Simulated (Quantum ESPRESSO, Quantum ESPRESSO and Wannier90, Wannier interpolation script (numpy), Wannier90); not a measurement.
## 1T VSSe monolayer: intrinsic Hall effects

Wanted: a Wannier model of 1T VSSe monolayer with spin–orbit coupling, checked against the run, and its Hall response.

Method: PBE, plane waves, spinors with spin–orbit coupling; Wannier interpolation, in Quantum ESPRESSO and Wannier90.

## 1. Set-up

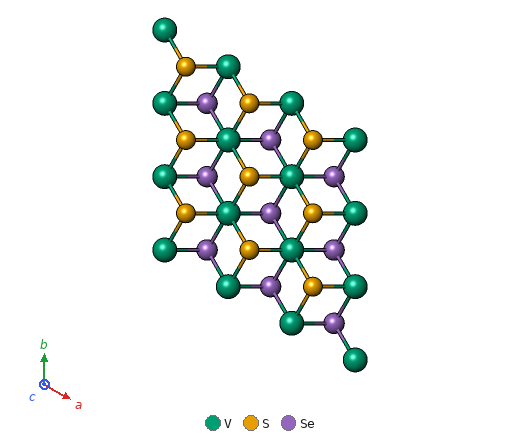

The starting structure, seen from above (vanadium teal, sulfur orange, selenium purple). 3×3×1 cells are drawn. Some periodic images of atoms are drawn too.

The cell holds 3 atoms: 1 V, 1 S and 1 Se. Cell: a = 3.643 Å, b = 3.643 Å, c = 16.060 Å, α = 90.0°, β = 90.0°, γ = 120.0°. own sheet built from covalent radii, 13 A of vacuum; start for a relaxation. Vacuum lies along c.

 

## 2. Coarse relaxation

The built sheet is only a guess, so atoms and in-plane cell are relaxed first, cheaply: no spin–orbit coupling and a coarse mesh. The height of the cell is held.

relax.in

```
&control
  calculation = 'vc-relax', prefix = 'w', outdir = './tmp', pseudo_dir = './pseudo', forc_conv_thr = 2e-03, etot_conv_thr = 1e-5, nstep = 45
/
&system
  ibrav = 0, nat = 3, ntyp = 3
  ecutwfc = 77
  occupations = 'smearing', smearing = 'fd', degauss = 0.003675
  nspin = 2
  starting_magnetization(1) = 0.231
/
&electrons
  conv_thr = 1e-09, mixing_beta = 0.4, electron_maxstep = 100
/
&ions
/
&cell
  cell_dofree = '2Dxy', press_conv_thr = 2.0
/
CELL_PARAMETERS angstrom
 3.6426600000 0.0000000000 0.0000000000
 -1.8213300000 3.1546360000 0.0000000000
 0.0000000000 0.0000000000 16.0600000000
ATOMIC_SPECIES
 V 1.0 V.upf
 S 1.0 S.upf
 Se 1.0 Se.upf
ATOMIC_POSITIONS crystal
 V 0.0000000000 0.0000000000 0.5051933200
 S 0.3333333300 0.6666666700 0.5925844300
 Se 0.6666666700 0.3333333300 0.4022222500
K_POINTS automatic
 5 5 1 0 0 0
```

Started as:

```bash
OMP_NUM_THREADS=1 mpirun -n 4 pw.x -nk 4 -in relax.in > relax.out
```

What it wrote:

```text
[excerpt: banner, timings and solver notes left out]
Program PWSCF v.7.5 starts
     bravais-lattice index     =            0
     lattice parameter (alat)  =       6.8836  a.u.
     unit-cell volume          =    1245.4034 (a.u.)^3
     number of atoms/cell      =            3
     number of atomic types    =            3
     number of electrons       =        35.00
     number of Kohn-Sham states=           22
[...]
Called by *egterg:
     Called by h_psi:
                                        0.00s GPU  (    2526 calls)
     General routines
     Parallel routines
=------------------------------------------------------------------------------=
   JOB DONE.
=------------------------------------------------------------------------------=
=------------------------------------------------------------------------------=
   JOB DONE.
=------------------------------------------------------------------------------=
[key lines of the parts left out:]
!    total energy              =    -412.33662969 Ry
total magnetization       =     0.68 Bohr mag/cell
the Fermi energy is     0.6151 ev
convergence has been achieved in  18 iterations
```

Wall time 6.9 min (4 MPI ranks of Arm Neoverse V1, shared host); 27 min of CPU time.

Over 15 geometries the lattice constant goes from 3.643 to 3.269 Å and the thickness between the outer atoms from 3.06 to 3.04 Å; the total force ends at 0.001 eV/Å.

## 3. Relaxation

A finer mesh and a tighter force limit finish the relaxation; a new start also renews the basis for the changed cell.

relax.in

```
&control
  calculation = 'vc-relax', prefix = 'w', outdir = './tmp', pseudo_dir = './pseudo', forc_conv_thr = 4e-04, etot_conv_thr = 1e-5, nstep = 45
/
&system
  ibrav = 0, nat = 3, ntyp = 3
  ecutwfc = 77
  occupations = 'smearing', smearing = 'fd', degauss = 0.003675
  nspin = 2
  starting_magnetization(1) = 0.231
/
&electrons
  conv_thr = 1e-09, mixing_beta = 0.4, electron_maxstep = 100
/
&ions
/
&cell
  cell_dofree = '2Dxy', press_conv_thr = 0.5
/
CELL_PARAMETERS angstrom
 3.2691894936 0.0000000000 0.0000000000
 -1.6345947468 2.8312011512 0.0000000000
 0.0000000000 0.0000000000 16.0600000000
ATOMIC_SPECIES
 V 1.0 V.upf
 S 1.0 S.upf
 Se 1.0 Se.upf
ATOMIC_POSITIONS crystal
 V 0.0000000000 0.0000000000 0.5052443881
 S 0.3333333333 0.6666666667 0.5921089551
 Se 0.6666666667 0.3333333333 0.4026466568
K_POINTS automatic
 8 8 1 0 0 0
```

What it wrote:

```text
[excerpt: banner, timings and solver notes left out]
[banner, memory and clock lines left out]
     bravais-lattice index     =            0
     lattice parameter (alat)  =       6.1779  a.u.
     unit-cell volume          =    1003.1202 (a.u.)^3
     number of atoms/cell      =            3
     number of atomic types    =            3
     number of electrons       =        35.00
[...]
-0.00000340   0.00000000   0.00000000           -0.50        0.00        0.00
   0.00000000  -0.00000340   0.00000000            0.00       -0.50        0.00
  -0.00000000  -0.00000000  -0.00001397           -0.00       -0.00       -2.06
     XML data file, charge density, pseudopotentials, collected wavefunctions
                                        0.00s GPU  (    1105 calls)
                                        0.00s GPU  (    1105 calls)
[key lines of the parts left out:]
!    total energy              =    -412.33719010 Ry
total magnetization       =     0.70 Bohr mag/cell
the Fermi energy is     0.6807 ev
convergence has been achieved in  18 iterations
```

Run time: 2.3 min. Hardware: 4 MPI ranks; 9.1 min of CPU time.

Over 3 geometries the lattice constant goes from 3.269 to 3.268 Å and the thickness between the outer atoms from 3.04 to 3.04 Å; the total force ends at 0.01 eV/Å.

## 4. The state with spin–orbit coupling

Anomalous and spin Hall currents need spin–orbit coupling here, so the states are spinors from the start. The run fixes the density and the energy scale for the windows of the Wannier step. With the coupling on, the direction of the moments lowers the symmetry and decides which components may be finite.

Starting order: parallel moments, majority spin along (0.00, 0.00, 1.00).

scf.in

```
&control
  calculation = 'scf', prefix = 'w', outdir = './tmp', pseudo_dir = './pseudo'
/
&system
  ibrav = 0, nat = 3, ntyp = 3
  ecutwfc = 58
  occupations = 'smearing', smearing = 'fd', degauss = 0.003675
  nbnd = 49
  noncolin = .true., lspinorb = .true.
  starting_magnetization(1) = 0.231, angle1(1) = 0.0000, angle2(1) = 0.0000
/
&electrons
  conv_thr = 1e-09, mixing_beta = 0.4, mixing_mode = 'local-TF', electron_maxstep = 100
/
CELL_PARAMETERS angstrom
 3.26799452 0.00000000 0.00000000
 -1.63399726 2.83016627 0.00000000
 0.00000000 0.00000000 16.06000000
ATOMIC_SPECIES
 V 1.0 V.upf
 S 1.0 S.upf
 Se 1.0 Se.upf
ATOMIC_POSITIONS crystal
 V 0.00000000 0.00000000 0.50511847
 S 0.33333333 0.66666667 0.59208867
 Se 0.66666667 0.33333333 0.40279286
K_POINTS automatic
 7 7 1 0 0 0
```

Started as:

```bash
OMP_NUM_THREADS=1 mpirun -n 4 pw.x -nk 4 -in scf.in > scf.out
```

What it wrote:

```text
[excerpt: banner, timings and solver notes left out]
[banner, memory and clock lines left out]
     bravais-lattice index     =            0
     lattice parameter (alat)  =       6.1756  a.u.
     unit-cell volume          =    1002.3870 (a.u.)^3
     number of atoms/cell      =            3
     number of atomic types    =            3
     number of electrons       =        35.00
     number of Kohn-Sham states=           49
     kinetic-energy cutoff     =      58.0000  Ry
     charge density cutoff     =     232.0000  Ry
     scf convergence threshold =      1.0E-09
     mixing beta               =       0.4000
     number of iterations used =            8  local-TF  mixing
     Exchange-correlation= PBE
                           (   1   4   3   4   0   0   0)
     Noncollinear calculation with spin-orbit
     celldm(1)=   6.175615  celldm(2)=   0.000000  celldm(3)=   0.000000
     celldm(4)=   0.000000  celldm(5)=   0.000000  celldm(6)=   0.000000
     crystal axes: (cart. coord. in units of alat)
               a(1) = (   1.000000   0.000000   0.000000 )
               a(2) = (  -0.500000   0.866025   0.000000 )
               a(3) = (   0.000000   0.000000   4.914329 )
     reciprocal axes: (cart. coord. in units 2 pi/alat)
               b(1) = (  1.000000  0.577350 -0.000000 )
               b(2) = (  0.000000  1.154701  0.000000 )
               b(3) = (  0.000000 -0.000000  0.203487 )
     PseudoPot. # 1 for V  read from file:
     ./pseudo/V.upf
     Pseudo is Norm-conserving + core correction, Zval = 13.0
     Generated using ONCVPSP code by D. R. Hamann
     PseudoPot. # 2 for S  read from file:
     ./pseudo/S.upf
     Pseudo is Norm-conserving + core correction, Zval =  6.0
     Generated using ONCVPSP code by D. R. Hamann
     PseudoPot. # 3 for Se read from file:
     ./pseudo/Se.upf
     Pseudo is Norm-conserving + core correction, Zval = 16.0
     Generated using ONCVPSP code by D. R. Hamann
     atomic species   valence    mass     pseudopotential
     V                13.00     1.00000     V ( 1.00)
     S                 6.00     1.00000     S ( 1.00)
     Se               16.00     1.00000     Se( 1.00)
      6 Sym. Ops. (no inversion) found
   Cartesian axes
     site n.     atom                  positions (alat units)
         1        V      tau(   1) = (   0.0000000   0.0000000   2.4823183  )
[... cut ...]
          k =-0.1429 0.2474 0.0000 (  7483 PWs)   bands (ev):
   -64.6190 -63.8123 -47.9257 -47.9093 -47.8486 -47.8444 -47.0514 -47.0281
   -46.9777 -46.9694 -46.9512 -46.9495 -38.9044 -38.6642 -38.2348 -37.7713
   -37.4672 -37.4470 -13.0995 -13.0680 -12.2789 -12.2524  -3.9137  -3.7833
    -3.5752  -3.4421  -2.5370  -2.4344  -1.9500  -1.7621  -1.3582  -1.1759
    -0.7735  -0.6055   0.3142   1.1185   1.2013   1.5161   1.6515   2.2462
     2.9648   3.1525   3.1994   3.4816   6.1417   6.1790   6.6814   6.7327
     7.5798
          k =-0.1429 0.4124 0.0000 (  7461 PWs)   bands (ev):
   -64.6146 -63.8077 -47.9187 -47.9023 -47.8483 -47.8440 -47.0421 -47.0192
   -46.9791 -46.9713 -46.9481 -46.9463 -38.9265 -38.6646 -38.2594 -37.7888
   -37.4732 -37.4610 -12.3294 -12.2845 -11.8906 -11.8675  -4.3872  -4.2780
    -3.9565  -3.9061  -3.0069  -2.8531  -2.5146  -2.3711  -1.7723  -1.6207
    -1.4420  -1.3496   0.3896   1.0851   1.1629   1.4704   1.8058   2.3249
     2.7471   3.0929   3.6231   3.9614   7.0220   7.1211   7.6401   7.6840
     8.0336
          k =-0.1429 0.5774 0.0000 (  7438 PWs)   bands (ev):
   -64.6122 -63.8052 -47.9078 -47.8922 -47.8492 -47.8450 -47.0269 -47.0047
   -46.9849 -46.9778 -46.9432 -46.9406 -38.9364 -38.6650 -38.2703 -37.7965
   -37.4843 -37.4585 -11.9100 -11.8524 -11.6819 -11.6641  -5.1471  -5.0468
    -4.1970  -4.1783  -2.8086  -2.6195  -2.5722  -2.4244  -1.9359  -1.8167
    -1.7308  -1.6942   0.4139   1.0240   1.1855   1.4519   2.0144   2.3383
     2.9674   3.3052   3.6886   4.0228   6.8495   7.0005   7.1993   7.3088
     8.9729
          k =-0.2857 0.4949 0.0000 (  7448 PWs)   bands (ev):
   -64.6121 -63.8051 -47.9133 -47.8971 -47.8497 -47.8449 -47.0339 -47.0116
   -46.9841 -46.9772 -46.9444 -46.9422 -38.9380 -38.6648 -38.2738 -37.7961
   -37.4898 -37.4580 -11.8243 -11.7611 -11.6340 -11.6213  -4.4792  -4.3853
    -4.1746  -4.1062  -3.4229  -3.3122  -2.7647  -2.6440  -2.3228  -2.2124
    -2.0680  -1.9452   0.8660   1.1041   1.3129   1.6714   1.7845   2.2001
     2.6942   3.0457   3.5157   3.8460   7.3282   7.4706   7.7955   7.9523
     8.3966
     the Fermi energy is     0.5890 ev
!    total energy              =    -412.08491733 Ry
     estimated scf accuracy    <          7.2E-10 Ry
     smearing contrib. (-TS)   =      -0.00053764 Ry
     internal energy E=F+TS    =    -412.08437969 Ry
     The total energy is F=E-TS. E is the sum of the following terms:
     one-electron contribution =   -1452.97952325 Ry
     hartree contribution      =     724.57047180 Ry
     xc contribution           =     -77.53050657 Ry
     ewald contribution        =     393.85517832 Ry
     total magnetization       =     0.00    -0.00     0.73 Bohr mag/cell
     absolute magnetization    =     0.99 Bohr mag/cell
     convergence has been achieved in  17 iterations
     XML data file, charge density, pseudopotentials, collected wavefunctions
                                        0.00s GPU  (     293 calls)
                                        0.00s GPU  (     293 calls)
```

It took 82 s on 4 MPI ranks; 5.4 min of CPU time.

This step gave:

- Fermi energy: 0.589 eV
- magnetization: 0, 0, 0.73 μB
- absolute magnetization: 0.99 μB

Spin moment in the sphere by atom:

```csv
atom,x (μB),y (μB),z (μB),size
V1,0.000,0.000,0.684,0.684
S2,0.000,0.000,-0.021,0.021
Se3,0.000,0.000,-0.060,0.060
```

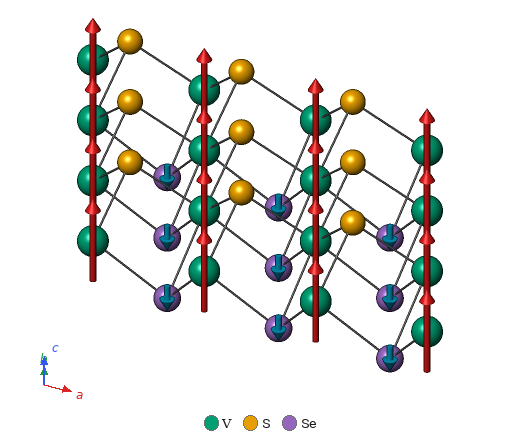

Spin moment in the sphere as arrows, the longest 0.684 μB. Each arrow also spans its atom, so small moments look longer than they are. The two directions have two colours. 3×3×1 cells are drawn. Some periodic images of atoms are drawn too.

The largest moment ends at 0.68 μB, far under the largest typed one.

## 5. Reference path

A path that lies mostly off the mesh serves as the test of the interpolation.

bands.in

```
&control
  calculation = 'bands', prefix = 'w', outdir = './tmp', pseudo_dir = './pseudo', verbosity = 'low'
/
&system
  ibrav = 0, nat = 3, ntyp = 3
  ecutwfc = 58
  occupations = 'smearing', smearing = 'fd', degauss = 0.003675
  nbnd = 49
  noncolin = .true., lspinorb = .true.
  starting_magnetization(1) = 0.231, angle1(1) = 0.0000, angle2(1) = 0.0000
/
&electrons
  conv_thr = 1e-09, mixing_beta = 0.4, mixing_mode = 'local-TF', electron_maxstep = 100, diago_full_acc = .true.
/
CELL_PARAMETERS angstrom
 3.26799452 0.00000000 0.00000000
 -1.63399726 2.83016627 0.00000000
 0.00000000 0.00000000 16.06000000
ATOMIC_SPECIES
 V 1.0 V.upf
 S 1.0 S.upf
 Se 1.0 Se.upf
ATOMIC_POSITIONS crystal
 V 0.00000000 0.00000000 0.50511847
 S 0.33333333 0.66666667 0.59208867
 Se 0.66666667 0.33333333 0.40279286
K_POINTS crystal_b
4
 0.00000000 0.00000000 0.00000000 10
 0.50000000 0.00000000 0.00000000 10
 0.33333333 0.33333333 0.00000000 10
 0.00000000 0.00000000 0.00000000 10
```

Started as:

```bash
OMP_NUM_THREADS=1 mpirun -n 4 pw.x -nk 4 -in bands.in > bands.out
```

What it wrote:

```text
[excerpt: banner, timings and solver notes left out]
[banner, memory and clock lines left out]
     bravais-lattice index     =            0
     lattice parameter (alat)  =       6.1756  a.u.
     unit-cell volume          =    1002.3870 (a.u.)^3
     number of atoms/cell      =            3
     number of atomic types    =            3
     number of electrons       =        35.00
     number of Kohn-Sham states=           49
     kinetic-energy cutoff     =      58.0000  Ry
     charge density cutoff     =     232.0000  Ry
     Exchange-correlation= PBE
[...]
-64.6244 -63.8179 -47.9229 -47.9067 -47.8522 -47.8480 -47.0465 -47.0228
   -46.9843 -46.9758 -46.9523 -46.9505 -38.8764 -38.6646 -38.2023 -37.7487
   -37.4750 -37.4132 -13.8743 -13.8513 -12.7070 -12.6799  -4.7793  -4.6353
    -2.1656  -2.1281  -1.9405  -1.8908  -1.5863  -1.5645   0.1115   0.1159
     0.4971   0.9615   0.9635   1.1913   1.2426   1.2655   1.4253   1.4772
     3.8239   3.9762   4.0037   4.1402   4.9831   5.0277   5.6396   5.6702
     6.4006
     XML data file, pseudopotentials, collected wavefunctions
                                        0.00s GPU  (     676 calls)
                                        0.00s GPU  (     676 calls)
```

It took 2.1 min on 4 MPI ranks.

## 6. Non-self-consistent run

This interface needs every point of a uniform mesh, without symmetry, and many empty states for the outer window.

nscf.in

```
&control
  calculation = 'nscf', prefix = 'w', outdir = './tmp', pseudo_dir = './pseudo', verbosity = 'low'
/
&system
  ibrav = 0, nat = 3, ntyp = 3
  ecutwfc = 58
  occupations = 'smearing', smearing = 'fd', degauss = 0.003675
  nbnd = 112
  noncolin = .true., lspinorb = .true.
  starting_magnetization(1) = 0.231, angle1(1) = 0.0000, angle2(1) = 0.0000
  nosym = .true., noinv = .true.
/
&electrons
  conv_thr = 1e-09, mixing_beta = 0.4, mixing_mode = 'local-TF', electron_maxstep = 100, diago_full_acc = .true.
/
CELL_PARAMETERS angstrom
 3.26799452 0.00000000 0.00000000
 -1.63399726 2.83016627 0.00000000
 0.00000000 0.00000000 16.06000000
ATOMIC_SPECIES
 V 1.0 V.upf
 S 1.0 S.upf
 Se 1.0 Se.upf
ATOMIC_POSITIONS crystal
 V 0.00000000 0.00000000 0.50511847
 S 0.33333333 0.66666667 0.59208867
 Se 0.66666667 0.33333333 0.40279286
K_POINTS crystal
25
 0.0000000000 0.0000000000 0.0000000000 0.04000000
 0.0000000000 0.2000000000 0.0000000000 0.04000000
 0.0000000000 0.4000000000 0.0000000000 0.04000000
 ... (the rest of the uniform mesh)
```

Started as:

```bash
OMP_NUM_THREADS=1 mpirun -n 4 pw.x -nk 4 -in nscf.in > nscf.out
```

What it wrote:

```text
[excerpt: banner, timings and solver notes left out]
[banner, memory and clock lines left out]
     bravais-lattice index     =            0
     lattice parameter (alat)  =       6.1756  a.u.
     unit-cell volume          =    1002.3870 (a.u.)^3
     number of atoms/cell      =            3
     number of atomic types    =            3
     number of electrons       =        35.00
     number of Kohn-Sham states=          112
     kinetic-energy cutoff     =      58.0000  Ry
     charge density cutoff     =     232.0000  Ry
[...]
14.9344  14.9690  15.2725  15.3193  15.5602  15.5675  15.8650  15.9046
    16.1866  16.2117  16.3847  16.4283  16.5573  16.5940  17.3544  17.3772
    18.4093  18.4350  18.8316  18.8723  19.0090  19.0523  19.8124  19.8897
    20.4461  20.4937  20.5194  20.5414  20.7488  20.8014  21.5832  21.6532
    21.7276  21.7866  21.9708  22.0584  23.3278  23.3780  23.6980  23.7505
     the Fermi energy is     0.6085 ev
     (compare with:     0.5890 eV, computed in scf)
     XML data file, pseudopotentials, collected wavefunctions
                                        0.00s GPU  (     448 calls)
                                        0.00s GPU  (     448 calls)
```

The job ended after 5.4 min (4 MPI ranks).

## 7. Overlaps, projections and spin matrices

Overlaps between neighbouring points give spreads and the position operator; the spin matrices serve the spin current.

pw2wan.in

```
&inputpp
  outdir = './tmp', prefix = 'w', seedname = 'w'
  write_mmn = .true., write_amn = .true., write_spn = .true., spn_formatted = .true.
/
```

Started as:

```bash
OMP_NUM_THREADS=1 mpirun -n 4 pw2wannier90.x -in pw2wan.in > pw2wannier90.out
```

What it wrote:

```text
[excerpt: banner, timings and solver notes left out]
[banner, memory and clock lines left out]
     Reading nscf_save data
     ./tmp/w.save/
     IMPORTANT: XC functional enforced from input :
     Exchange-correlation= PBE
                           (   1   4   3   4   0   0   0)
     Any further DFT definition will be discarded
     Please, verify this is what you really want
     Check: negative core charge=   -0.000002
     Reading collected, re-writing distributed wavefunctions
      Spin CASE ( non-collinear )
  Wannier mode is: standalone
  -----------------
[...]
0.000000    0.000000    2.482326  0  1  1    1.000000
[... cut ...]
  *** Compute  A projections
  Number of local k points =       25
  AMN calculated
  ---------------
  *** Compute  M
  ---------------
  Number of local k points =       25
  MMN calculated
  ------------------
  *** Compute  Spin
  ------------------
  Number of local k points =       25
  SPIN calculated
  *** Orbital terms are not computed
  *** SHC terms are not computed
  ----------------
  *** Write bands
  ----------------
  *** Plot info is not printed
  *** Parity info is not printed
  ------------
  *** Stop pp
  ------------
     Internal routines:
     Internal routines:
```

The job ended after 34 s (4 MPI ranks).

(Continued in part 2 of 3.)

[Logs and program files are shortened in this print: banners, set-up blocks, solver, clock and traceback lines can be left out without a mark of their own.]

[Logs are printed without paths, hosts, clocks, repeated set-up lines and the standing remarks that a program may print on its own settings, such as how far it seeks lower states.]

[Hosts, paths, dates, database ids (printed as entryN), source tags and the programs' standing remarks are cut or masked in the printed files.]

[Where a cell is said to come from a database of computed structures, the database is the Materials Project.]

[Lattice constants of own cells that a recipe calls measured were typed without a cited source.]
